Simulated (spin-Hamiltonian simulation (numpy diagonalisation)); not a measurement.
# A silicon-centred radical: a simulated EPR spectrum

This powder spectrum is simulated, not measured: a spin Hamiltonian for a silicon-centred radical with chosen parameters was diagonalised for many field directions at 9.8 GHz.

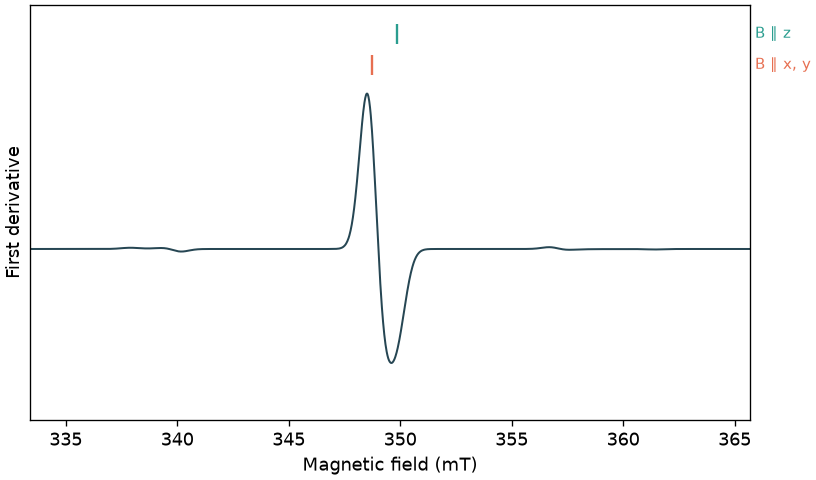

| parameter | value |
| --- | --- |
| electron spin S | 1/2 |
| g along x, y, z | 2.0078, 2.0078, 2.0013 |
| A(²⁹Si) along x, y, z (MHz) | −475, −475, −660 |
| isotopes | natural (4.7 % ²⁹Si) |
| microwave frequency (GHz) | 9.8 |
| line width, peak to peak (mT) | 0.8 |

The marks above the curve show where single crystallites absorb with the field along the named axis, hyperfine splitting left out. Only 4.7 % of Si atoms are ²⁹Si, so its hyperfine splitting of 17 to 24 mT shows in weak satellites beside a strong signal from atoms without a nuclear spin.
